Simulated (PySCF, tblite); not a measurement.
# C2H4O3Se, a complex of two parts: infrared bands, interaction energy, NMR shifts, spin-spin couplings, core binding energies and electronic excitations, part 3 of 4

tblite 0.8.0 and PySCF 2.14.0. Atoms count from 0, parts from 1. Earlier steps stand in the parts before.

### 7 Core holes by ΔSCF: SCAN, X2C

The job: settings as JSON, then the geometry in Å.

```
{"job": {"kind": "xps", "holes": 4}, "charge": 0, "multiplicity": 1, "parts": [{"atoms": "0-2", "charge": 0, "multiplicity": 1}, {"atoms": "3-9", "charge": 0, "multiplicity": 1}]}
O     -1.521638    -0.351973    -0.184013
Se    -0.040812    -0.767049     0.235743
O      0.480214    -0.080430     1.577008
C     -1.901359    -2.678602     1.542793
C     -0.809762    -2.533768     2.496923
O     -0.558582    -2.644044     1.114054
H     -2.376980    -3.643629     1.395699
H     -2.483473    -1.809320     1.248168
H     -0.463452    -3.389305     3.068914
H     -0.578668    -1.556470     2.912509
```

Level: delta-SCF UKS SCAN, pcX-2 on the ionised atom, pcseg-1 elsewhere, spin-free X2C.

Log:

```text
ground state, core basis on atom 0 (O), 148 functions
  cycle   1  E = -2727.33181119  |g| = 1.26e+00
  cycle   2  E = -2725.36963011  |g| = 3.13e+00
  cycle   3  E = -2727.52395237  |g| = 7.53e-01
  cycle   4  E = -2727.59506437  |g| = 5.05e-01
  cycle   5  E = -2727.63913866  |g| = 1.99e-01
  cycle   6  E = -2727.64666689  |g| = 4.72e-02
  cycle   7  E = -2727.64713857  |g| = 8.55e-03
  cycle   8  E = -2727.64715387  |g| = 3.62e-03
  cycle   9  E = -2727.64715758  |g| = 9.74e-04
  cycle  10  E = -2727.64715858  |g| = 2.32e-04
  E(ground) = -2727.66860751 Eh
hole in O 1s of atom 0
  cycle   1  E = -2707.05582516  |g| = 2.24e+00
  cycle   2  E = -2705.71125894  |g| = 2.67e+00
  cycle   3  E = -2707.19887480  |g| = 1.26e+00
  cycle   4  E = -2707.40892929  |g| = 1.09e+00
  cycle   5  E = -2707.87344485  |g| = 3.04e-01
  cycle   6  E = -2707.88136232  |g| = 2.78e-01
  cycle   7  E = -2707.91299298  |g| = 4.18e-02
  cycle   8  E = -2707.91372847  |g| = 1.16e-02
  cycle   9  E = -2707.91378978  |g| = 3.04e-03
  cycle  10  E = -2707.91379523  |g| = 1.29e-03
  cycle  11  E = -2707.91379391  |g| = 4.57e-04
  E(ion) = -2707.93716020 Eh   <S^2> = 0.7705   hole on atom = 1.000   binding energy = 536.920 eV
ground state, core basis on atom 4 (C), 148 functions
  cycle   1  E = -2727.60945409  |g| = 1.31e-01
  cycle   2  E = -2727.57952459  |g| = 3.94e-01
  cycle   3  E = -2727.61115552  |g| = 7.03e-02
  cycle   4  E = -2727.61178426  |g| = 4.56e-02
  cycle   5  E = -2727.61219483  |g| = 1.10e-02
  cycle   6  E = -2727.61221968  |g| = 2.59e-03
  cycle   7  E = -2727.61221735  |g| = 6.43e-04
  cycle   8  E = -2727.61222052  |g| = 1.57e-04
  E(ground) = -2727.63799490 Eh
hole in C 1s of atom 4
  cycle   1  E = -2716.27463158  |g| = 1.51e+00
  cycle   2  E = -2713.20181623  |g| = 2.69e+00
  cycle   3  E = -2715.78892284  |g| = 1.49e+00
  cycle   4  E = -2716.72505734  |g| = 5.17e-01
  cycle   5  E = -2716.80438382  |g| = 2.60e-01
  cycle   6  E = -2716.81589522  |g| = 1.91e-01
  cycle   7  E = -2716.82908882  |g| = 7.13e-02
  cycle   8  E = -2716.83110902  |g| = 1.94e-02
  cycle   9  E = -2716.83124414  |g| = 9.43e-03
  cycle  10  E = -2716.83128617  |g| = 3.12e-03
  cycle  11  E = -2716.83129056  |g| = 1.60e-03
  cycle  12  E = -2716.83129340  |g| = 4.94e-04
  E(ion) = -2716.85517619 Eh   <S^2> = 0.7736   hole on atom = 1.000   binding energy = 293.415 eV
ground state, core basis on atom 5 (O), 148 functions
  cycle   1  E = -2727.63986487  |g| = 1.01e-01
  cycle   2  E = -2727.63785616  |g| = 1.13e-01
  cycle   3  E = -2727.63895493  |g| = 8.24e-02
  cycle   4  E = -2727.64011852  |g| = 2.58e-02
  cycle   5  E = -2727.64025324  |g| = 3.05e-03
  cycle   6  E = -2727.64025207  |g| = 1.15e-03
  cycle   7  E = -2727.64025455  |g| = 9.67e-04
  cycle   8  E = -2727.64025315  |g| = 1.23e-04
  E(ground) = -2727.66305243 Eh
hole in O 1s of atom 5
  cycle   1  E = -2706.93969643  |g| = 2.24e+00
  cycle   2  E = -2703.88312581  |g| = 3.05e+00
  cycle   3  E = -2706.36311853  |g| = 1.64e+00
  cycle   4  E = -2707.72297019  |g| = 4.06e-01
  cycle   5  E = -2707.71931521  |g| = 3.76e-01
  cycle   6  E = -2707.74899716  |g| = 2.73e-01
  cycle   7  E = -2707.77653231  |g| = 9.39e-02
  cycle   8  E = -2707.78025344  |g| = 1.54e-02
  cycle   9  E = -2707.78035312  |g| = 3.55e-03
  cycle  10  E = -2707.78035795  |g| = 9.79e-04
  cycle  11  E = -2707.78035745  |g| = 4.24e-04
  E(ion) = -2707.80398217 Eh   <S^2> = 0.7664   hole on atom = 1.000   binding energy = 540.393 eV

== part 1 alone, relaxed ==
ground state, core basis on atom 0 (O), 86 functions
  cycle   1  E = -2573.57205169  |g| = 1.20e+00
  cycle   2  E = -2571.79969881  |g| = 2.98e+00
  cycle   3  E = -2573.56322617  |g| = 1.17e+00
  cycle   4  E = -2573.83694768  |g| = 3.88e-01
  cycle   5  E = -2573.86783340  |g| = 2.74e-02
  cycle   6  E = -2573.86798478  |g| = 1.42e-02
  cycle   7  E = -2573.86803780  |g| = 1.65e-03
  cycle   8  E = -2573.86803770  |g| = 6.88e-04
  cycle   9  E = -2573.86803544  |g| = 1.07e-04
  E(ground) = -2573.88107166 Eh
hole in O 1s of atom 0
  cycle   1  E = -2553.22037399  |g| = 2.24e+00
  cycle   2  E = -2551.51618330  |g| = 2.79e+00
  cycle   3  E = -2553.03255018  |g| = 1.47e+00
  cycle   4  E = -2553.69941506  |g| = 9.18e-01
  cycle   5  E = -2554.05724874  |g| = 1.59e-01
  cycle   6  E = -2554.06458099  |g| = 9.41e-02
  cycle   7  E = -2554.06809437  |g| = 2.68e-02
  cycle   8  E = -2554.06841355  |g| = 5.36e-03
  cycle   9  E = -2554.06843493  |g| = 1.39e-03
  cycle  10  E = -2554.06844148  |g| = 8.17e-04
  cycle  11  E = -2554.06844419  |g| = 6.64e-04
  cycle  12  E = -2554.06844408  |g| = 1.34e-04
  E(ion) = -2554.08271250 Eh   <S^2> = 0.7814   hole on atom = 1.000   binding energy = 538.741 eV

== part 2 alone, relaxed ==
ground state, core basis on atom 1 (C), 93 functions
  cycle   1  E = -153.74098273  |g| = 4.79e-01
  cycle   2  E = -153.62630107  |g| = 8.99e-01
  cycle   3  E = -153.78638012  |g| = 9.45e-02
  cycle   4  E = -153.78801522  |g| = 3.71e-02
  cycle   5  E = -153.78832712  |g| = 5.95e-03
  cycle   6  E = -153.78833412  |g| = 1.25e-03
  cycle   7  E = -153.78833424  |g| = 7.61e-04
  cycle   8  E = -153.78833417  |g| = 2.33e-05
  E(ground) = -153.79429597 Eh
hole in C 1s of atom 1
  cycle   1  E = -142.49442710  |g| = 1.50e+00
  cycle   2  E = -141.71848202  |g| = 1.94e+00
  cycle   3  E = -142.95333789  |g| = 4.83e-01
  cycle   4  E = -143.00209956  |g| = 3.22e-01
  cycle   5  E = -143.04043071  |g| = 6.73e-02
  cycle   6  E = -143.04204404  |g| = 2.40e-02
  cycle   7  E = -143.04232445  |g| = 5.35e-03
  cycle   8  E = -143.04234438  |g| = 1.69e-03
  cycle   9  E = -143.04234795  |g| = 8.14e-04
  cycle  10  E = -143.04234925  |g| = 1.40e-04
  E(ion) = -143.04674213 Eh   <S^2> = 0.7722   hole on atom = 1.000   binding energy = 292.456 eV
ground state, core basis on atom 2 (O), 93 functions
  cycle   1  E = -153.81652683  |g| = 9.37e-02
  cycle   2  E = -153.81629115  |g| = 4.45e-02
  cycle   3  E = -153.81602464  |g| = 5.96e-02
  cycle   4  E = -153.81663913  |g| = 4.10e-03
  cycle   5  E = -153.81664132  |g| = 7.17e-04
  cycle   6  E = -153.81664210  |g| = 1.31e-04
  E(ground) = -153.82079991 Eh
hole in O 1s of atom 2
  cycle   1  E = -133.20313545  |g| = 2.22e+00
  cycle   2  E = -132.62193196  |g| = 2.29e+00
  cycle   3  E = -133.94788829  |g| = 4.79e-01
  cycle   4  E = -134.00786957  |g| = 1.33e-01
  cycle   5  E = -134.01401737  |g| = 4.06e-02
  cycle   6  E = -134.01473166  |g| = 8.66e-03
  cycle   7  E = -134.01476489  |g| = 1.64e-03
  cycle   8  E = -134.01476634  |g| = 3.75e-04
  E(ion) = -134.01949690 Eh   <S^2> = 0.7652   hole on atom = 1.000   binding energy = 538.821 eV
```

Wall time 28 s (1 thread of Arm Neoverse V1, shared host); peak memory 0.47 GiB.

Binding energies by hole, beside the orbital energy of the ground state; the difference holds orbital relaxation and, for a density functional, its self-interaction error:

| hole | stands for | environment | ΔSCF (eV) | −ε (eV) | ⟨S²⟩ |
| --- | --- | --- | --- | --- | --- |
| O1s on O0 | O0, O2 | oxygen bonded to Se | 536.92 | 516.3 | 0.771 |
| C1s on C4 | C3, C4 | carbon bonded to C, O, 2 H | 293.42 | 276.2 | 0.774 |
| O1s on O5 | O5 |  | 540.39 | 519.3 | 0.766 |

Each hole run stands for the others of its class of like atoms.

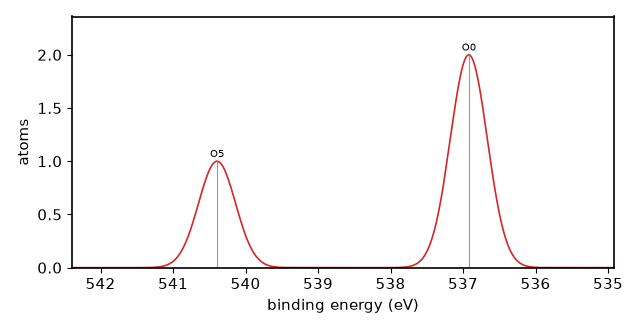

The O1s photoelectron lines, weighted by the number of atoms. Lines are broadened to a width of 0.60 eV (Gaussian).

What binding changes (parts relaxed alone, same level, their own basis):

| hole | alone (eV) | in the cluster | change (eV) |
| --- | --- | --- | --- |
| O1s on O0 | 538.74 | 536.92 | -1.82 |
| C1s on C4 | 292.46 | 293.42 | +0.96 |
| O1s on O5 | 538.82 | 540.39 | +1.57 |

### 8 Excited states and response: B3LYP/def2-SVPD

Same as in step 7 but for these lines:

```diff
@@ -1,2 +1,2 @@
-{"job": {"kind": "xps", "holes": 4}, "charge": 0, "multiplicity": 1, "parts": [{"atoms": "0-2", "charge": 0, "multiplicity": 1}, {"atoms": "3-9", "charge": 0, "multiplicity": 1}]}
+{"job": {"kind": "uv", "xc": "B3LYP", "basis": "def2-SVPD", "nstates": 6, "ntriplets": 2, "ip": false}, "charge": 0, "multiplicity": 1, "parts": [{"atoms": "0-2", "charge": 0, "multiplicity": 1}, {"atoms": "3-9", "charge": 0, "multiplicity": 1}]}
 O     -1.521638    -0.351973    -0.184013
```

With the program's defaults for keys left out, this is: TDDFT B3LYP/def2-SVPD, vertical, gas phase, core orbitals frozen in the response.

Log:

```text
coarse grid: 43120 points
cycle   1  E = -2704.9297268221  dE =  4.524e-01  |g| = 1.265e+00  |ddm| = 4.687e+00
cycle   2  E = -2703.3941057600  dE =  1.536e+00  |g| = 2.945e+00  |ddm| = 3.687e+00
cycle   3  E = -2705.2270716971  dE = -1.833e+00  |g| = 3.184e-01  |ddm| = 2.733e+00
cycle   4  E = -2705.2359966097  dE = -8.925e-03  |g| = 2.544e-01  |ddm| = 5.292e-01
cycle   5  E = -2705.2479433067  dE = -1.195e-02  |g| = 2.774e-02  |ddm| = 2.069e-01
cycle   6  E = -2705.2481266410  dE = -1.833e-04  |g| = 5.500e-03  |ddm| = 5.011e-02
cycle   7  E = -2705.2481318611  dE = -5.220e-06  |g| = 1.669e-03  |ddm| = 8.624e-03
final grid: 90608 points
cycle   8  E = -2705.2481129905  dE =  1.300e-06  |g| = 3.122e-03  |ddm| = 7.494e-03
cycle   9  E = -2705.2481043184  dE =  8.672e-06  |g| = 7.304e-03  |ddm| = 8.338e-03
cycle  10  E = -2705.2481148291  dE = -1.051e-05  |g| = 6.985e-04  |ddm| = 6.101e-03
cycle  11  E = -2705.2481148947  dE = -6.562e-08  |g| = 3.105e-04  |ddm| = 8.203e-04
cycle  12  E = -2705.2481149140  dE = -1.927e-08  |g| = 3.306e-05  |ddm| = 2.624e-04
cycle  13  E = -2705.2481149142  dE = -1.933e-10  |g| = 1.059e-05  |ddm| = 3.459e-05
converged SCF energy = -2705.2481149142

Static polarisability (au): isotropic 59.853, principal 48.504 64.391 66.663

Singlet excitations
state   eV       nm        f      main configurations
  1   4.2892    289.1   0.01556   H->L 0.98
  2   4.5724    271.2   0.00006   H-1->L 0.98
  3   5.7185    216.8   0.02123   H-2->L 0.85
  4   6.6302    187.0   0.09263   H-3->L 0.88
  5   7.0161    176.7   0.07066   H->L+2 0.72, H->L+1 0.18
  6   7.1902    172.4   0.01890   H->L+3 0.74

Triplet excitations (Tamm-Dancoff, eV): 3.5658 4.1598

== part 1 alone, relaxed ==
coarse grid: 17696 points
cycle   1  E = -2551.2619728123  dE = -7.591e-02  |g| = 1.191e+00  |ddm| = 2.496e+00
cycle   2  E = -2549.8822049646  dE =  1.380e+00  |g| = 2.805e+00  |ddm| = 3.148e+00
cycle   3  E = -2551.5563919766  dE = -1.674e+00  |g| = 7.694e-02  |ddm| = 2.286e+00
cycle   4  E = -2551.5572627537  dE = -8.708e-04  |g| = 5.235e-02  |ddm| = 1.786e-01
cycle   5  E = -2551.5578534890  dE = -5.907e-04  |g| = 1.292e-02  |ddm| = 4.735e-02
cycle   6  E = -2551.5578446670  dE =  8.822e-06  |g| = 1.416e-02  |ddm| = 1.750e-02
cycle   7  E = -2551.5578856249  dE = -4.096e-05  |g| = 2.345e-03  |ddm| = 1.043e-02
cycle   8  E = -2551.5578867683  dE = -1.143e-06  |g| = 1.164e-04  |ddm| = 1.867e-03
final grid: 35496 points
cycle   9  E = -2551.5578986251  dE = -1.289e-08  |g| = 9.701e-05  |ddm| = 3.421e-04
cycle  10  E = -2551.5578986230  dE =  2.064e-09  |g| = 1.392e-04  |ddm| = 1.337e-04
cycle  11  E = -2551.5578986258  dE = -2.837e-09  |g| = 5.822e-05  |ddm| = 1.277e-04
cycle  12  E = -2551.5578986263  dE = -5.080e-10  |g| = 3.170e-05  |ddm| = 5.645e-05
cycle  13  E = -2551.5578986265  dE = -1.928e-10  |g| = 3.249e-06  |ddm| = 2.452e-05
converged SCF energy = -2551.5578986265

Static polarisability (au): isotropic 31.069, principal 23.259 28.318 41.631

Singlet excitations
state   eV       nm        f      main configurations
  1   3.2642    379.8   0.00335   H->L 0.99
  2   3.5377    350.5   0.00000   H-1->L 1.00
  3   5.2457    236.4   0.04817   H-2->L 0.86
  4   6.8011    182.3   0.00357   H-4->L 0.99
  5   7.0036    177.0   0.00000   H-5->L 1.00
  6   7.3315    169.1   0.04526   H->L+1 0.95

Triplet excitations (Tamm-Dancoff, eV): 2.4847 2.8872

== part 2 alone, relaxed ==
coarse grid: 5744 points
cycle   1  E = -153.5969905077  dE =  4.153e-01  |g| = 5.188e-01  |ddm| = 3.246e+00
cycle   2  E = -153.4651427285  dE =  1.318e-01  |g| = 9.779e-01  |ddm| = 1.169e+00
cycle   3  E = -153.6508921892  dE = -1.857e-01  |g| = 5.046e-02  |ddm| = 7.220e-01
cycle   4  E = -153.6513374398  dE = -4.453e-04  |g| = 2.110e-02  |ddm| = 7.097e-02
cycle   5  E = -153.6514435275  dE = -1.061e-04  |g| = 5.888e-03  |ddm| = 2.717e-02
cycle   6  E = -153.6514510983  dE = -7.571e-06  |g| = 1.427e-04  |ddm| = 5.985e-03
final grid: 55112 points
cycle   7  E = -153.6848564083  dE = -1.831e-05  |g| = 4.104e-03  |ddm| = 4.548e-02
cycle   8  E = -153.6848532116  dE =  3.197e-06  |g| = 5.813e-03  |ddm| = 8.888e-03
cycle   9  E = -153.6848600408  dE = -6.829e-06  |g| = 9.139e-04  |ddm| = 4.865e-03
cycle  10  E = -153.6848602160  dE = -1.753e-07  |g| = 7.177e-05  |ddm| = 7.771e-04
cycle  11  E = -153.6848602171  dE = -1.059e-09  |g| = 1.549e-05  |ddm| = 1.300e-04
cycle  12  E = -153.6848602172  dE = -6.045e-11  |g| = 3.317e-06  |ddm| = 2.412e-05
converged SCF energy = -153.6848602172

Static polarisability (au): isotropic 27.925, principal 25.578 26.144 32.053

Singlet excitations
state   eV       nm        f      main configurations
  1   7.3943    167.7   0.03250   H->L 0.99
  2   7.8919    157.1   0.00000   H->L+1 0.94
  3   7.9487    156.0   0.01117   H->L+2 0.98
  4   8.4188    147.3   0.01766   H->L+3 0.60, H-1->L 0.39
  5   8.4854    146.1   0.00001   H->L+4 0.93
  6   8.4860    146.1   0.02459   H-1->L 0.59, H->L+3 0.39

Triplet excitations (Tamm-Dancoff, eV): 7.2637 7.5217
```

Wall time 29 s (1 thread of Arm Neoverse V1, shared host); peak memory 0.73 GiB.

The orbitals next to the gap, with their largest atomic shares:

| orbital | eV | atoms |
| --- | --- | --- |
| HOMO−3 | -9.48 | O5 42 %, O2 18 %, O0 18 % |
| HOMO−2 | -8.58 | O0 42 %, O2 42 %, Se1 9 % |
| HOMO−1 | -8.29 | O0 47 %, O2 46 %, Se1 6 % |
| HOMO | -7.76 | O2 32 %, O0 32 %, Se1 28 % |
| LUMO | -2.15 | Se1 46 %, O0 19 %, O2 19 % |
| LUMO+1 | 0.23 | C4 17 %, C3 17 %, H8 14 % |
| LUMO+2 | 0.26 | Se1 54 %, O5 19 %, O2 5 % |

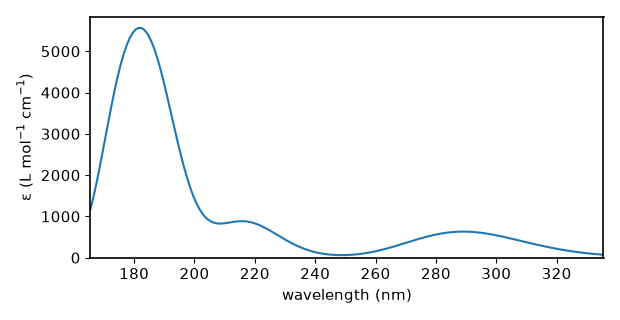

Absorption spectrum: each of the 6 states is a Gaussian band of 0.4 eV half-width at 1/e. Beyond the last state computed it falls off for lack of states.

Ground-state properties from the same run:

| property | computed |
| --- | --- |
| dipole moment (D) | 4.63 |
| polarisability (Å³) | 8.87 |
| HOMO–LUMO gap (eV) | 5.61 |
| −ε(HOMO) (eV) | 7.76 |

Against the parts alone, each relaxed by itself:

| part | S1 alone (eV) | f | α alone (Å³) |
| --- | --- | --- | --- |
| 1 | 3.26 | 0.003 | 4.60 |
| 2 | 7.39 | 0.033 | 4.14 |

### 9 NMR shieldings: mPW1PW91/6-31G

The job: settings as JSON, then the geometry in Å.

```
{"job": {"kind": "nmr", "xc": "mPW1PW91", "basis": "6-31G", "pop": false, "scf": {"aux": "def2-universal-jkfit"}}, "charge": 0, "multiplicity": 1, "parts": [{"atoms": "0-2", "charge": 0, "multiplicity": 1}, {"atoms": "3-9", "charge": 0, "multiplicity": 1}]}
O     -1.521638    -0.351973    -0.184013
Se    -0.040812    -0.767049     0.235743
O      0.480214    -0.080430     1.577008
C     -1.901359    -2.678602     1.542793
C     -0.809762    -2.533768     2.496923
O     -0.558582    -2.644044     1.114054
H     -2.376980    -3.643629     1.395699
H     -2.483473    -1.809320     1.248168
H     -0.463452    -3.389305     3.068914
H     -0.578668    -1.556470     2.912509
```

With the program's defaults for keys left out, this is: GIAO mPW1PW91/6-31G NMR shielding, non-relativistic, gas phase.

Log:

```text
final grid: 90608 points
cycle   1  E = -2704.9581976932  dE =  6.903e-01  |g| = 1.178e+00  |ddm| = 3.590e+00
cycle   2  E = -2704.0676538088  dE =  8.905e-01  |g| = 2.285e+00  |ddm| = 3.993e+00
cycle   3  E = -2705.2675468007  dE = -1.200e+00  |g| = 2.552e-01  |ddm| = 2.905e+00
cycle   4  E = -2705.2748113810  dE = -7.265e-03  |g| = 1.671e-01  |ddm| = 3.314e-01
cycle   5  E = -2705.2801547518  dE = -5.343e-03  |g| = 1.809e-02  |ddm| = 1.276e-01
cycle   6  E = -2705.2801781924  dE = -2.344e-05  |g| = 5.877e-03  |ddm| = 1.266e-02
cycle   7  E = -2705.2801762501  dE =  1.942e-06  |g| = 6.697e-03  |ddm| = 9.868e-03
cycle   8  E = -2705.2801856690  dE = -9.419e-06  |g| = 6.444e-04  |ddm| = 6.082e-03
cycle   9  E = -2705.2801857692  dE = -1.003e-07  |g| = 1.969e-04  |ddm| = 9.747e-04
cycle  10  E = -2705.2801857795  dE = -1.030e-08  |g| = 2.270e-05  |ddm| = 2.411e-04
cycle  11  E = -2705.2801857797  dE = -1.460e-10  |g| = 3.378e-06  |ddm| = 4.523e-05
converged SCF energy = -2705.2801857797

GIAO shielding tensors (ppm)
atom      isotropic    diamagn.    paramagn.     s11        s22        s33       span
  0 O     -246.043     400.846    -646.888   -619.052   -263.415    144.339    763.390
  1 Se     412.638    2987.689   -2575.051     -3.399    406.316    834.997    838.396
  2 O     -245.967     400.832    -646.800   -618.712   -263.560    144.370    763.082
  3 C      166.011     257.366     -91.356    123.004    182.850    192.178     69.174
  4 C      166.000     257.816     -91.816    123.070    182.781    192.149     69.078
  5 O      287.663     395.904    -108.241    115.154    310.795    437.042    321.888
  6 H       30.317      30.956      -0.639     24.784     25.891     40.277     15.493
  7 H       29.383      27.828       1.554     23.009     30.845     34.295     11.285
  8 H       30.317      31.010      -0.692     24.786     25.891     40.275     15.489
  9 H       29.384      27.927       1.457     23.003     30.851     34.299     11.295

== part 1 alone, relaxed ==
final grid: 35496 points
cycle   1  E = -2551.2734046088  dE =  5.822e-02  |g| = 1.111e+00  |ddm| = 2.652e+00
cycle   2  E = -2550.5369729413  dE =  7.364e-01  |g| = 2.107e+00  |ddm| = 3.621e+00
cycle   3  E = -2551.5771748880  dE = -1.040e+00  |g| = 8.293e-02  |ddm| = 2.508e+00
cycle   4  E = -2551.5780351321  dE = -8.602e-04  |g| = 2.980e-02  |ddm| = 7.034e-02
cycle   5  E = -2551.5780195194  dE =  1.561e-05  |g| = 2.018e-02  |ddm| = 2.652e-02
cycle   6  E = -2551.5780987495  dE = -7.923e-05  |g| = 5.735e-03  |ddm| = 1.819e-02
cycle   7  E = -2551.5781056299  dE = -6.880e-06  |g| = 9.840e-04  |ddm| = 4.681e-03
cycle   8  E = -2551.5781058680  dE = -2.380e-07  |g| = 1.005e-04  |ddm| = 1.536e-03
cycle   9  E = -2551.5781058710  dE = -3.064e-09  |g| = 9.217e-06  |ddm| = 1.591e-04
cycle  10  E = -2551.5781058710  dE = -5.457e-12  |g| = 6.947e-07  |ddm| = 7.938e-06
converged SCF energy = -2551.5781058710

GIAO shielding tensors (ppm)
atom      isotropic    diamagn.    paramagn.     s11        s22        s33       span
  0 O     -713.379     399.125   -1112.503  -1533.838   -752.686    146.388   1680.226
  1 Se     -97.333    2987.594   -3084.927  -1039.230    -71.111    818.343   1857.573
  2 O     -713.649     399.126   -1112.775  -1534.407   -752.738    146.199   1680.607

== part 2 alone, relaxed ==
final grid: 55112 points
cycle   1  E = -153.6245800165  dE =  5.183e-01  |g| = 5.200e-01  |ddm| = 2.372e+00
cycle   2  E = -153.5276844512  dE =  9.690e-02  |g| = 8.870e-01  |ddm| = 1.339e+00
cycle   3  E = -153.6824110024  dE = -1.547e-01  |g| = 2.860e-02  |ddm| = 8.274e-01
cycle   4  E = -153.6825522381  dE = -1.412e-04  |g| = 1.762e-02  |ddm| = 4.192e-02
cycle   5  E = -153.6826345381  dE = -8.230e-05  |g| = 9.307e-04  |ddm| = 1.664e-02
cycle   6  E = -153.6826347982  dE = -2.601e-07  |g| = 5.265e-05  |ddm| = 1.866e-03
cycle   7  E = -153.6826347995  dE = -1.349e-09  |g| = 7.300e-06  |ddm| = 1.528e-04
cycle   8  E = -153.6826347995  dE = -9.095e-12  |g| = 5.920e-06  |ddm| = 1.733e-05
converged SCF energy = -153.6826347995

GIAO shielding tensors (ppm)
atom      isotropic    diamagn.    paramagn.     s11        s22        s33       span
  0 C      163.586     248.973     -85.387    116.062    176.445    198.252     82.190
  1 C      163.588     248.974     -85.386    116.039    176.433    198.291     82.252
  2 O      347.135     391.900     -44.764    183.640    428.143    429.623    245.982
  3 H       30.405      28.883       1.522     25.240     27.887     38.088     12.847
  4 H       30.404      28.882       1.523     25.242     27.886     38.084     12.842
  5 H       30.403      28.880       1.523     25.239     27.885     38.086     12.847
  6 H       30.403      28.879       1.524     25.241     27.885     38.082     12.842
```

Run time: 8.6 s. Hardware: 1 thread of Arm Neoverse V1, shared host; peak memory 0.5 GiB.

In short: σ C3 166.0, O0 -246.0, O5 287.7, Se1 413, H7 29.38, H6 30.32 ppm (means over like atoms).

(Part 3 of 4 ends here.)
